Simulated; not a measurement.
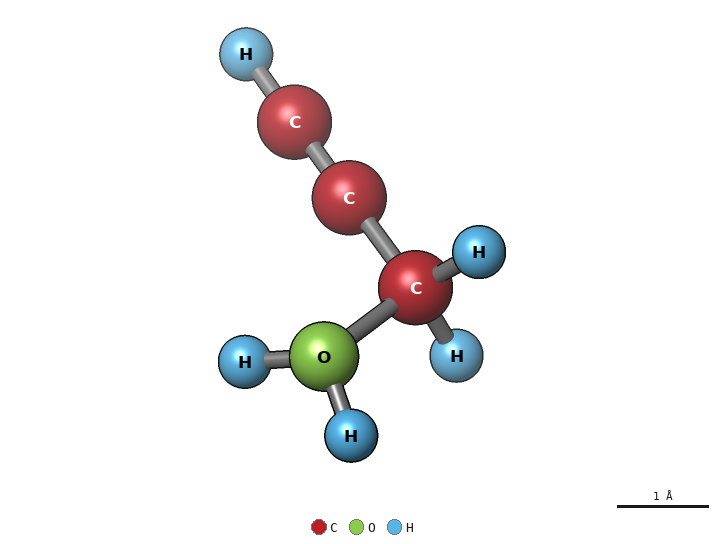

Depth is shown by fading: the farther an atom, the more it takes the colour of the background. State: charge +1, singlet. The geometry was computed by an optimisation with PBE0-D4/def2-TZVP. No frequency run is at hand to confirm it as a minimum. Masses are those of the most abundant isotopes; constants are for the rigid equilibrium geometry.

Question: What kind of rotor is it, and what are its rotational constants in GHz?

Answer: An asymmetric top (C1): A = 27.5, B = 4.61, C = 4.07 GHz. Ray's parameter κ is −0.95, close to the prolate limit.

Time and hardware: the PBE0-D4/def2-TZVP run behind this (9 atoms in its input) took 50 s of wall time on 2 threads of Arm Neoverse V2. The host was shared with other jobs. The program was a development build.
